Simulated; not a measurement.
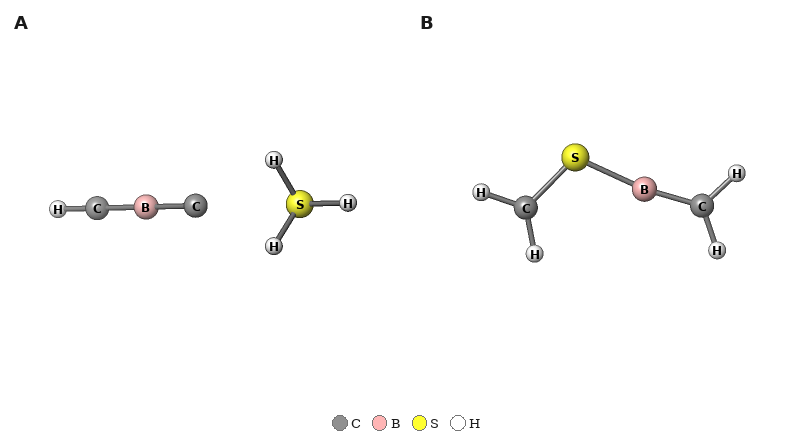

2 stationary structures of one formula. The species has charge +1 and is a spin singlet. Geometries: PBE-D4/def2-SVP. Electronic energies: PBE-D4/def2-SVP, without zero-point energy. No frequency run is at hand to confirm each as a minimum. Each is one conformer, not always the lowest.

### Rank them by energy, lowest first.

B is lowest; A lies 122.7 kcal/mol above it.

Timing: of two timed runs behind this (inputs of 8 atoms), the shorter took 21 s of wall time and the longer 24 s, on 2 threads of Arm Neoverse V1. The hosts were shared, and the program was a development build.
